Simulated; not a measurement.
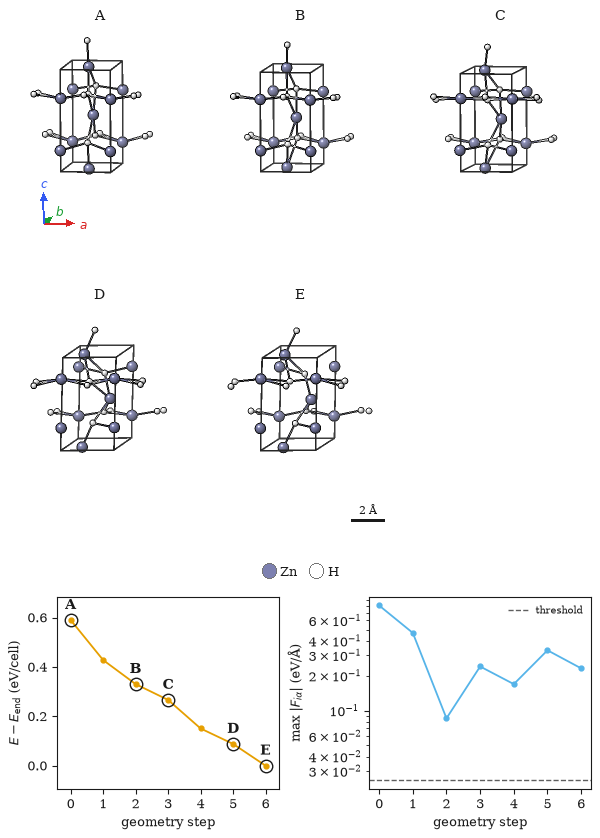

Frames of a relaxation of solid ZnH (a generated structure, set up in P1) (coarse preliminary run), marked on the history of the run. A ball-and-stick model of the cell of the calculation, seen slightly off an axis.

The calculation used DFT PBE, scalar-relativistic, plane waves, PAW. (plane-wave cutoff 420 eV; k-point mesh 8 × 6 × 4; occupations gaussian; smearing width 0.2 eV; no spin polarisation; cell and atoms relaxed; force threshold 0.025 eV/Å; at most 60 steps)

> What happens along the run?

The run was cut off at its time limit before the relaxation converged, so the last structure is only a point on the way. Over 6 geometry steps the energy falls by 0.590 eV per cell of the calculation. The largest force component goes from 0.81 to 0.23 eV/Å. The pressure goes from −0.07 to 0.20 GPa. The largest moves relative to the cell, 0.70 Å, are those of Zn atoms. Largest moves by element: Zn 0.70 Å, H 0.50 Å. The drawn cell changes as follows: a 3.135 → 3.414 Å (+8.9 %), b 4.256 → 4.364 Å (+2.5 %), c 6.405 → 5.776 Å (−9.8 %), α 91.3° → 86.8°, β 89.8° → 88.2°, γ 89.0° → 78.7°; the volume changes by −1.4 %. Some distances before and after: H–Zn 1.974 → 2.516 Å, H–Zn 1.827 → 2.279 Å, H–Zn 2.026 → 1.714 Å, H–Zn 1.951 → 2.251 Å. Bond angles that change, for instance: H–Zn–H 111.0° → 129.4°, Zn–H–Zn 111.0° → 129.4°, Zn–H–Zn 119.5° → 101.2°. The space group stays P1 (No. 1). The run took 3.9 min on 1 thread of Arm Neoverse V2, on a shared host, peak memory 0.47 GiB. From step 0 to 2: Zn atoms move most (0.28 Å), volume −2.7 %, energy −0.259 eV per cell of the calculation. From step 2 to 3: a Zn atom moves most (0.21 Å), energy −64.2 meV per cell of the calculation. From step 3 to 5: a Zn atom moves most (0.36 Å), volume −1.9 %, energy −0.178 eV per cell of the calculation. From step 5 to 6: an H atom moves most (0.14 Å), volume +3.2 %, energy −88.0 meV per cell of the calculation.
